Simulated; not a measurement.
# Hf2NS2 MXene monolayer in a perpendicular field

What dipole does a perpendicular field induce in the Hf2NS2 MXene monolayer? A positive field points along +c.

Method: plane-wave DFT, PBE-D3(BJ), built-in PAW (set soft_1); PAW set soft_1.

### Step 1. Starting point

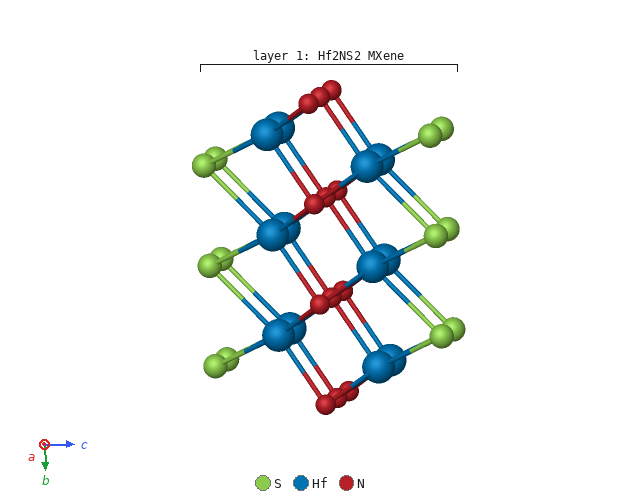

Start, viewed from the side, with the c axis across the page; sulfur green, hafnium blue, nitrogen red. 2×3×1 cells are drawn. Some periodic images of atoms are drawn too.

The cell holds 5 atoms: 2 S, 2 Hf and 1 N. Cell: a = 3.217 Å, b = 3.217 Å, c = 43.448 Å, α = 90.0°, β = 90.0°, γ = 120.0°. Vacuum lies along c.

### Step 2. Relaxation

The starting cell is a guess, so the in-plane lattice and the atoms are relaxed first, with the slab cut off from its images along the normal.

File input.yaml:

```yaml
crystal:
  lattice:
    - [3.2175, 0.0, 0.0]
    - [-1.60875, 2.7864367367, 0.0]
    - [0.0, 0.0, 43.4484494511]
  atoms:
    - { symbol: S, position: [0.3333333333, 0.6666666667, 0.4280935277] }
    - { symbol: Hf, position: [0.6666666667, 0.3333333333, 0.4707805504], spin: 1.0 }
    - { symbol: "N", position: [0.0, 0.0, 0.5] }
    - { symbol: Hf, position: [0.3333333333, 0.6666666667, 0.5292194496], spin: 1.0 }
    - { symbol: S, position: [0.6666666667, 0.3333333333, 0.5719064723] }
  periodic: [true, true, false]
magnetization:
  spin_polarized: true
kpoints:
  mp_grid: { grid: [12, 12, 1] }
hamiltonian:
  xc: pbe
  dispersion: d3bj
  pseudopotentials: { kind: paw, paw: { folder: soft_1 } }
scf:
  occupations: { method: fermi_dirac, width: 0.05 }
  convergence: { dr2_threshold: 1.0e-09 }
relax:
  f_tol: 0.004
  max_steps: 90
  cell: {}
output:
  write_potential: true
  write_density: true
  volumetric_format: npy
```

Command:

```bash
> dft run input.yaml --threads 2 --pin off --max-ram 3072MiB --backend cpu --events-out ev --progress --plain --runs-dir out
```

Numbers of over 12 decimals in the logs are rounded to 6 here.

Output:

```text
Warning: relax.cell: scf.convergence.dr2_threshold = 1e-9 eV is looser than the 1.8938525231e-10 eV advised for a relaxation that steers and ends on the stress (1e-10 eV for each atom of the cell: 5, times the square of relax.cell.stress_2d_tol = 0.05 N/m over 16.2 Å (the atoms' height at the walk's start and 5 Å past either face), 3.077e-2 GPa, over a crystal's default 0.05). What an SCF threshold leaves in a stress goes as its square root, and in the free energy as the threshold itself, and one threshold admits the most on a small cell: [figures from the program's tests cut] Set scf.convergence.dr2_threshold to 1.8938525231e-10 eV or tighter. [rest of the remark cut]
Engine: dft, aarch64-unknown-linux-gnu
Pseudopotentials: kind: paw
Pseudopotential: S, paw, valence charge 6, recommended cutoff 420 eV (normal), soft_1/S.paw
Pseudopotential: Hf, paw, valence charge 26, recommended cutoff 420 eV (normal), soft_1/Hf.paw
Pseudopotential: N, paw, valence charge 5, recommended cutoff 420 eV (normal), soft_1/N.paw
Functional definition: PBE
  parameter kappa = 0.804
  parameter beta = 0.066725
  exchange = pbe_x(kappa = kappa, mu = beta*pi^2/3)
  correlation = pbe_c(beta = beta)
Crystal: 5 atoms, lattice volume = 389.531 Å³
Basis set: ecut = 420 eV, 7717 PW (Γ), exchange–correlation on 48×48×600 points (8 copies of the dense FFT grid, shifted against one another)
Bands: 43, of which v1, the nominal top of the filled ones, is band 35 counted from 1 (34 counted from 0)
Symmetry: 12 space group operations
Space group: P-3m1 (ITA 164), of the structure as read, at distance tolerance 7.3e-5 Å
Magnetic group: BNS 164.85 (UNI 1315), of the structure as read, at distance tolerance 7.3e-5 Å
k-points: 19 of 144
Non-local potential: S, projectors of the file, l = 0: 2, l = 1: 2, l = 2: 1
Non-local potential: Hf, projectors of the file, l = 0: 3, l = 1: 2, l = 2: 2, l = 3: 3
Non-local potential: N, projectors of the file, l = 0: 2, l = 1: 2, l = 2: 1
PAW form: soft (Blöchl's): semilocal exchange-correlation on the pseudo side does not see the compensation charge
PAW one-centre angular grid: S, 110 points (default); XC on 64 Gauss nodes
PAW one-centre angular grid: Hf, 590 points (default); XC on 64 Gauss nodes
PAW one-centre angular grid: N, 110 points (default); XC on 64 Gauss nodes
Initial density: superposition of atomic densities (neutral atoms: chi_scale 0, normalization atom)
Starting moments: Σ|m| = 2 μB on 2 of 5 sites
Initial wavefunctions: pseudopotential atomic-orbital guess
Functional: x = pbe(κ = 0.804, μ = 0.219515), c = pbe(β = 0.066725)
SCF iter   1: F=—  HF=-33642.828064 eV  |F-HF|=—  |Δ(HF+E_count)|=         —  Δρ=2.25e-2 (↑2.25e-2 ↓2.11e-2)  dr2=9.22e0  dr2_m=1.47e-1  M=0.451 μB ∫|m|=0.695 μB  β_m=0.30  ethr=3.10e-3  ⟨swp⟩=15.6  Hψ=11471  notcnv=0  defer=3
Mixer restart at iter 1: flushing history
preconditioner: auto → LDOS  [metal: Δε(μ)=0.012 eV  Ē_g=16.462 eV  σ=0.050 eV  W_gap=0.06  n_scr=28 (ndim 8)  ℏωp=15.2 eV  f_vac=0.773  D(μ)=1.80/eV (n_scr^D=12)]
spin=Collinear: LDOS preconditioning applied to the charge; magnetization (m = ρ↑ − ρ↓) channel mixes plain (no charge-response kernel on spin).
SCF iter   2: F=—  HF=-33640.856919 eV  |F-HF|=—  |Δ(HF+E_count)|=    1.97e0  Δρ=1.13e-2 (↑1.13e-2 ↓9.29e-3)  dr2=1.97e0  dr2_m=8.24e-2  M=0.358 μB ∫|m|=0.598 μB  β_m=0.41  ethr=3.10e-3  ⟨swp⟩=3.9  Hψ=4074  notcnv=0  defer=99
SCF iter   3: F=—  HF=-33640.544263 eV  |F-HF|=—  |Δ(HF+E_count)|=   3.13e-1  Δρ=5.26e-3 (↑5.26e-3 ↓3.85e-3)  dr2=3.26e-1  dr2_m=2.43e-2  M=0.240 μB ∫|m|=0.420 μB  β_m=0.61  ethr=2.86e-3  ⟨swp⟩=3.1  Hψ=3158  notcnv=0  defer=102
SCF iter   4: F=—  HF=-33640.633162 eV  |F-HF|=—  |Δ(HF+E_count)|=   8.89e-2  Δρ=1.78e-3 (↑1.78e-3 ↓1.73e-3)  dr2=2.83e-2  dr2_m=2.57e-3  M=0.104 μB ∫|m|=0.188 μB  β_m=0.57  ethr=4.72e-4  ⟨swp⟩=3.6  Hψ=3537  notcnv=0  defer=102
SCF iter   5: F=—  HF=-33640.636818 eV  |F-HF|=—  |Δ(HF+E_count)|=         —  Δρ=9.54e-4 (↑9.54e-4 ↓9.12e-4)  dr2=2.36e-3  dr2_m=2.37e-3  M=0.043 μB ∫|m|=0.105 μB  β_m=0.57  ethr=4.11e-5  ⟨swp⟩=3.8  Hψ=4492  notcnv=0  defer=102
SCF iter   6: F=—  HF=-33640.638902 eV  |F-HF|=—  |Δ(HF+E_count)|=   2.08e-3  Δρ=5.44e-4 (↑5.44e-4 ↓5.02e-4)  dr2=4.24e-4  dr2_m=8.47e-4  M=0.026 μB ∫|m|=0.067 μB  β_m=0.75  ethr=3.42e-6  ⟨swp⟩=3.3  Hψ=3720  notcnv=0  defer=102
SCF iter   7: F=—  HF=-33640.640048 eV  |F-HF|=—  |Δ(HF+E_count)|=   1.15e-3  Δρ=2.31e-4 (↑2.16e-4 ↓2.31e-4)  dr2=9.34e-5  dr2_m=1.49e-4  M=0.011 μB ∫|m|=0.030 μB  β_m=0.78  ethr=6.14e-7  ⟨swp⟩=3.6  Hψ=3832  notcnv=0  defer=102
SCF iter   8: F=—  HF=-33640.640263 eV  |F-HF|=—  |Δ(HF+E_count)|=   2.15e-4  Δρ=7.17e-5 (↑7.17e-5 ↓6.88e-5)  dr2=2.81e-5  dr2_m=1.21e-5  M=0.003 μB ∫|m|=0.009 μB  β_m=0.72  ethr=1.35e-7  ⟨swp⟩=3.8  Hψ=4166  notcnv=0  defer=102
SCF iter   9: F=—  HF=-33640.640284 eV  |F-HF|=—  |Δ(HF+E_count)|=   2.14e-5  Δρ=2.05e-5 (↑2.05e-5 ↓1.04e-5)  dr2=1.73e-6  dr2_m=6.69e-7  M=0.000 μB ∫|m|=0.002 μB  β_m=0.72  ethr=4.08e-8  ⟨swp⟩=3.4  Hψ=3645  notcnv=0  defer=102
SCF iter  10: F=—  HF=-33640.640285 eV  |F-HF|=—  |Δ(HF+E_count)|=   7.75e-7  Δρ=4.68e-6 (↑4.68e-6 ↓4.50e-6)  dr2=8.25e-8  dr2_m=5.97e-8  M=-0.000 μB ∫|m|=0.000 μB  β_m=0.75  ethr=2.51e-9  ⟨swp⟩=4.4  Hψ=4666  notcnv=0  defer=102
SCF iter  11: F=—  HF=-33640.640285 eV  |F-HF|=—  |Δ(HF+E_count)|=   1.48e-7  Δρ=1.68e-6 (↑1.42e-6 ↓1.68e-6)  dr2=6.09e-9  dr2_m=7.13e-9  M=-0.000 μB ∫|m|=0.000 μB  β_m=0.81  ethr=1.20e-10  ⟨swp⟩=4.1  Hψ=4203  notcnv=0  defer=102
SCF iter  12: F=—  HF=-33640.640285 eV  |F-HF|=—  |Δ(HF+E_count)|=   5.32e-8  Δρ=6.03e-7 (↑6.03e-7 ↓2.35e-7)  dr2=2.62e-9  dr2_m=3.70e-10  M=-0.000 μB ∫|m|=0.000 μB  β_m=0.77  ethr=8.83e-12  ⟨swp⟩=4.2  Hψ=4507  notcnv=0  defer=102
SCF iter  13: F=-33640.640285 eV  HF=-33640.640285 eV  |F-HF|=1.30e-9  |Δ(HF+E_count)|=   1.31e-8  Δρ=1.07e-7 (↑1.07e-7 ↓1.02e-7)  dr2=6.01e-11  dr2_m=1.80e-11  M=-0.000 μB ∫|m|=0.000 μB  ethr=1.00e-12  ⟨swp⟩=30.6  Hψ=31128  notcnv=0
WARN: eigensolver did not converge (σ=↑ k=0): 1 band(s) unlocked after 100 sweeps at occupation × residual norm < 1.00e-8 eV (lowest unlocked band 20, counted from 0, weighed at 1.000 electrons; max residual 2.58e-8 eV among the unlocked bands, 1.09e-6 eV over every band, not weighted by occupation; other slots of this pass that fall short are told together in one closing line; warning suppressed for the rest of this close's residual-converged pass)
[...]
relax step   8: F+E_penalty+E_count = -33641.64495487 eV  Δ(F+E_penalty+E_count) = -1.084e-2 eV  max|allowed force component| = 2.876e-3 eV/Å  Δτ_max = 0.0000 Å  P = +0.164 N/m  Ω = 430.067 Å³  fix = [c, alpha, beta]  reactions: c +0.000 N/m  stress off target by 1.64e-1 N/m on what of the cell is left free  SCF on the basis re-selected at this cell (its energy is not comparable with the rows above)  (7 SCF iters)
[...]
relax step   9: F+E_penalty+E_count = -33641.64495928 eV  Δ(F+E_penalty+E_count) = -4.412e-6 eV  max|allowed force component| = 1.123e-4 eV/Å  Δτ_max = 0.0018 Å  P = +0.013 N/m  Ω = 430.639 Å³  energy of the carried Pulay correction = -7.461e-5 eV  fix = [c, alpha, beta]  reactions: c +0.000 N/m  (6 SCF iters, accepted)
iter 1 solved again at ethr=8.73e-7 eV; its pass at ethr=3.10e-3 eV (dr2=6.03e-4 eV) is discarded
SCF iter   1: F=—  HF=-33641.644110 eV  |F-HF|=—  |Δ(HF+E_count)|=         —  Δρ=1.87e-5 (↑1.87e-5 ↓1.87e-5)  dr2=2.16e-7  dr2_m=7.40e-11  M=-0.000 μB ∫|m|=0.000 μB  β_m=0.65  ethr=8.73e-7  ⟨swp⟩=5.8  Hψ=18665  notcnv=0
eigensolver tolerance schedule: the retry pair's looser diagonalisation over-reported the residual by 2783.50 of it (diagonalisation noise at 3.64 of the residual, at the tolerance the schedule requests for it); recorded, not acted on — ethr = c·dr2/N_el stays at c = 1.0e-1
preconditioner: auto → LDOS  [metal: Δε(μ)=0.049 eV  Ē_g=16.868 eV  σ=0.050 eV  W_gap=0.24  n_scr=26 (ndim 8)  ℏωp=14.4 eV  f_vac=0.791  D(μ)=1.91/eV (n_scr^D=12)]
spin=Collinear: LDOS preconditioning applied to the charge; magnetization (m = ρ↑ − ρ↓) channel mixes plain (no charge-response kernel on spin).
SCF iter   2: F=—  HF=-33641.644755 eV  |F-HF|=—  |Δ(HF+E_count)|=   6.46e-4  Δρ=6.80e-6 (↑6.80e-6 ↓6.79e-6)  dr2=1.52e-7  dr2_m=2.69e-11  M=-0.000 μB ∫|m|=0.000 μB  β_m=0.43  ethr=3.14e-10  ⟨swp⟩=5.8  Hψ=6733  notcnv=0
SCF iter   3: F=—  HF=-33641.644799 eV  |F-HF|=—  |Δ(HF+E_count)|=   4.34e-5  Δρ=5.72e-6 (↑5.72e-6 ↓5.72e-6)  dr2=2.75e-8  dr2_m=2.06e-11  M=-0.000 μB ∫|m|=0.000 μB  β_m=0.72  ethr=2.20e-10  ⟨swp⟩=2.9  Hψ=2099  notcnv=0
SCF iter   4: F=—  HF=-33641.645032 eV  |F-HF|=—  |Δ(HF+E_count)|=   2.34e-4  Δρ=6.10e-7 (↑6.05e-7 ↓6.10e-7)  dr2=1.35e-8  dr2_m=2.65e-12  M=-0.000 μB ∫|m|=0.000 μB  β_m=0.73  ethr=3.99e-11  ⟨swp⟩=4.7  Hψ=4229  notcnv=0
SCF iter   5: F=—  HF=-33641.645034 eV  |F-HF|=—  |Δ(HF+E_count)|=   1.83e-6  Δρ=2.96e-7 (↑2.89e-7 ↓2.96e-7)  dr2=2.86e-9  dr2_m=9.51e-13  M=-0.000 μB ∫|m|=0.000 μB  β_m=0.78  ethr=1.96e-11  ⟨swp⟩=3.1  Hψ=2897  notcnv=0
SCF iter   6: F=-33641.645035 eV  HF=-33641.645035 eV  |F-HF|=4.58e-8  |Δ(HF+E_count)|=   3.09e-7  Δρ=7.98e-8 (↑7.54e-8 ↓7.98e-8)  dr2=1.69e-10  dr2_m=4.00e-13  M=-0.000 μB ∫|m|=0.000 μB  ethr=1.45e-12  ⟨swp⟩=15.1  Hψ=16620  notcnv=0
the starting moments were not kept: the SCF closed with an absolute magnetisation of 1.9e-6 μB, where they sum to 2 μB in size (2 sites). That is at most 0.1 of that sum. Measured as dr2_m measures the in/out step, that magnetisation stands 2.9e-13 eV from none, at or under the dr2_threshold of 1.0e-9 eV: it is no larger than a step whose dr2_m would equal this threshold.
SCF 10 converged in 6 iterations: F = -33641.645035 eV  dr2 = 1.69e-10
relax step  10: F+E_penalty+E_count = -33641.64503462 eV  Δ(F+E_penalty+E_count) = -7.534e-5 eV  max|allowed force component| = 1.164e-4 eV/Å  Δτ_max = 0.0000 Å  P = +0.013 N/m  Ω = 430.639 Å³  fix = [c, alpha, beta]  reactions: c +0.000 N/m  stress off target by 1.27e-2 N/m on what of the cell is left free  SCF on the basis re-selected at this cell (its energy is not comparable with the rows above)  (6 SCF iters)
basis re-selected at this cell: Δ(F+E_penalty+E_count) = -7.534e-5 eV, ΔP = +0.000 N/m vs the last step (what re-selecting the basis moved, of the pressure what is left beyond the Pulay correction that the steps carried, after the strain that the cell walked since its last selection, with what the two solves' SCF thresholds leave and, on support functions, any second-order correction that the steps lacked; it is no m [...]
WARN: The input density's exchange-correlation potential varies sharply where the density is thin. Do not read a vacuum level from v_tot or v_xc, or from such a field of the output density. On a cell that repeats whose density bears no net charge and no dipole along the vacuum's axis use v_es (v_loc + v_h of the components); under efield.dipole_correction with no amplitude use v_es + v_field, which holds any external [...]
SCF converged after 6 iterations
Magnetization: -0.0000 μB (34.5000 up, 34.5000 down)
Absolute magnetization: 0.0000 μB (∫|ρ↑−ρ↓|, with the PAW one-centre terms)
Spin contamination: 0.0000 ħ² per cell (⟨S²⟩ above its minimum at these occupations)
Per-site moments (μB) at R_I (Å): [(1.3432576948803912e-8, 1.031159), (-2.3578900140367486e-7, 0.962163), (2.9748654144264507e-7, 0.962163), (-2.3578900122433207e-7, 0.962163), (1.3432576819819958e-8, 1.031159)]
Free energy (F): -33641.645035 eV
Harris-Foulkes:  -33641.645035 eV  (|F-HF|=4.58e-8)
Internal energy: -33641.630480 eV  (E = F + TS)
E sigma→0 (E₀):  -33641.637757 eV
Entropy (-TS):   -0.014555 eV (-2.911 meV/atom)
Fermi energy:    -5.541909 eV
--- Per-component energies (eV) ---
  E_band       = -1499.082752
  E_kinetic    = 1155.087866
  E_local      = -401765.326281  (includes V_loc(G=0)·N_el)
  E_nonlocal   = 225.712681
  E_hartree    = 199898.694166
  E_xc         = -771.512889
  E_vxc        = -752.112313  (∫ρ·V_xc dr)
  E_paw        = -16740.903488  (= ΣΔE_a)
  E_vpaw       = -159.838674  (= ΣTr[D̂ρ^β])
  E_aug_tail   = 0.000970  (compensation charges beyond the density's cutoff)
  E_ewald      = 184358.050203
  E_disp       = -1.433707  (pairwise vdW)
  E_smearing   = -0.014555  (= −TS)
  E_closure    = -0.000000  (closes the sum)
  Σ components = -33641.645035   (vs F -33641.645035, Δ=0.00e0)
--- Forces (eV/Å), atoms counted from 1 ---
  atom   1  S      0.00000000    -0.00000000     0.00007053
  atom   2  Hf    -0.00000000    -0.00000000     0.00011644
  atom   3  N     -0.00000000    -0.00000000     0.00000000
  atom   4  Hf     0.00000000     0.00000000    -0.00011644
  atom   5  S      0.00000000     0.00000000    -0.00007053
  max |Σ_I F_I| component: 2.89e-18 eV/Å
--- 2D stress c σ (N/m, compression-positive) ---
        0.012698       0.000000       0.000000
        0.000000       0.012698       0.000000
        0.000000       0.000000       0.000000
  P = ½ c Tr σ = 0.0127 N/m
--- Band table (eV; the first three rows and the last of 38) ---
  k-point 0 ↑: bands = [... 31 lower, -7.4134, -6.3027, -6.3027, -4.8896, -4.8896, -4.6030, -3.5319, -2.8567, ... 4 higher]
  k-point 1 ↑: bands = [... 31 lower, -7.0924, -6.9491, -6.5720, -5.0399, -4.5811, -4.3823, -3.2895, -2.9831, ... 4 higher]
  k-point 2 ↑: bands = [... 31 lower, -7.4723, -7.1777, -6.9508, -5.5731, -4.0588, -3.9576, -3.1963, -2.6385, ... 4 higher]
  k-point 18 ↓: bands = [... 31 lower, -8.9118, -8.4771, -8.4771, -4.0240, -4.0240, -3.4201, -1.6499, -1.6499, ... 4 higher]
  the weakly bound empty levels are not read free of the cell's end (no_gap_told)
--- Relaxed structure (8 steps of the walk, 8 accepted, 2 SCFs on fresh bases) ---
  F+E_penalty+E_count = -33641.64503462 eV   max|allowed force component| = 1.164e-4 eV/Å   (the final SCF, on the basis selected at the relaxed cell)
  cell:  # Å, volume = 430.6389 Å³
    - [3.383017, 0.0, 0.0]
    - [-1.691508, 2.929779, 0.0]
    - [0.0, 0.0, 43.4484494511]
  atoms:
    - { symbol: S, position: [0.333333, 0.666667, 0.434747] }
    - { symbol: Hf, position: [0.666667, 0.333333, 0.470654] }
    - { symbol: N, position: [0, 0, 0.500000] }
    - { symbol: Hf, position: [0.333333, 0.666667, 0.529346] }
    - { symbol: S, position: [0.666667, 0.333333, 0.565253] }
```

Elapsed: 4.8 min, on 2 threads of Arm Neoverse V1, shared host; peak memory 1 GiB; 9.5 min of CPU time.

Relaxation path:

```
step  energy less that of the first step (eV)  largest force component (eV/Å)  volume (Å³)
   1                                   0.0000                          2.3957       389.53
   2                                  -0.7610                          0.7937       399.92
   3                                  -0.8510                          1.4350       439.10
   4                                  -0.9879                          0.1194       433.76
   5                                  -0.9930                          0.0650       431.07
   6                                  -0.9938                          0.0171       430.05
   7                                  -0.9938                          0.0001       430.07
  8*                                  -1.0047                          0.0029       430.07
   9                                  -1.0047                          0.0001       430.64
 10*                                  -1.0048                          0.0001       430.64
```

Relaxation steps marked * repeat the geometry before them on a plane-wave basis chosen anew for their cell, so energy and pressure can jump there.

The run keeps the 12 symmetry operations that it works with, so distortions that break them were not tested.

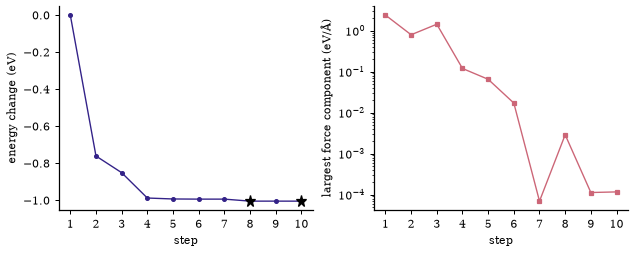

Energy and largest force along the relaxation. Stars mark steps on a basis chosen anew.

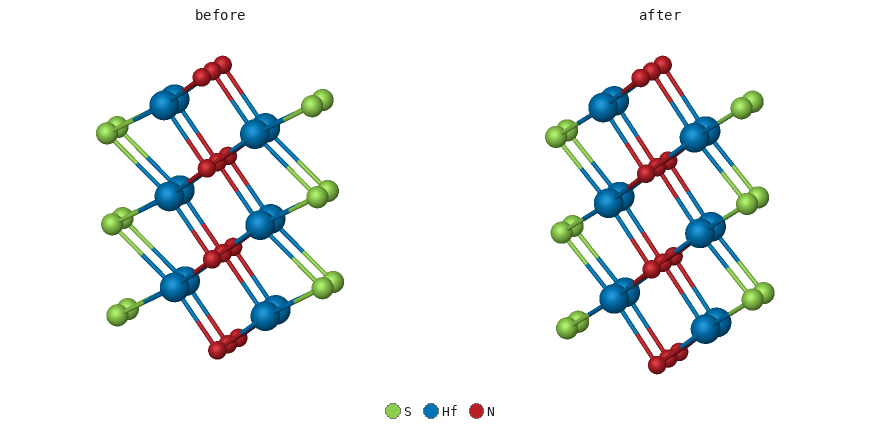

Before and after, at one scale.

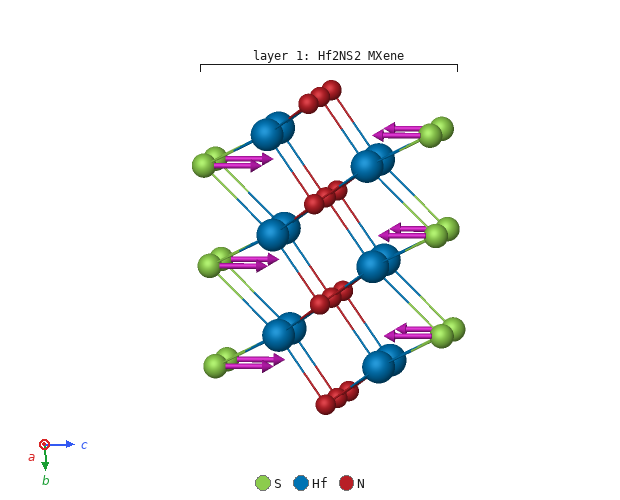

Displacements in the relaxation, exaggerated, measured against the changing cell; the longest in the cell stands for 0.29 Å. 2×3×1 cells are drawn. Some periodic images of atoms are drawn too.

```
cell as run  before  after  change
      a (Å)   3.217  3.383  +5.1 %
      b (Å)   3.217  3.383  +5.1 %
```

The atoms that moved most (Å, along periodic axes as changes of fractional coordinates times the final cell, across vacuum about the mean position):

```
atom     dx     dy      dz  length
  S5  0.000  0.000  -0.289   0.289
  S1  0.000  0.000   0.289   0.289
 Hf2  0.000  0.000  -0.005   0.005
 Hf4  0.000  0.000   0.005   0.005
```

Final coordinates:

```cif
data_structure
_symmetry_space_group_name_H-M 'P 1'
_symmetry_Int_Tables_number 1
_cell_length_a 3.3830
_cell_length_b 3.3830
_cell_length_c 43.4484
_cell_angle_alpha 90.000
_cell_angle_beta 90.000
_cell_angle_gamma 120.000
_cell_volume 430.64
loop_
_atom_site_label
_atom_site_type_symbol
_atom_site_fract_x
_atom_site_fract_y
_atom_site_fract_z
_atom_site_occupancy
S1 S 0.33333 0.66667 0.43475 1
Hf2 Hf 0.66667 0.33333 0.47065 1
N3 N 0.00000 0.00000 0.50000 1
Hf4 Hf 0.33333 0.66667 0.52935 1
S5 S 0.66667 0.33333 0.56525 1
```

Numbers from this step:

| Property | Result |
| --- | --- |
| energy at zero smearing | -33641.6378 eV |

The lattice constant a goes from 3.217 to 3.383 Å.

[end of part 1 of 2]

[Logs are printed without paths, hosts, clocks, repeated set-up lines and the standing remarks that a program may print on its own settings, such as how far it seeks lower states.]

[Hosts, paths, dates, database ids (printed as entryN), source tags and the programs' standing remarks are cut or masked in the printed files.]

[Maps of the electrostatic potential energy from the program leave out the sawtooth potential of an applied field or a dipole correction, so their vacuum need not be flat; planar profiles and work functions include it.]
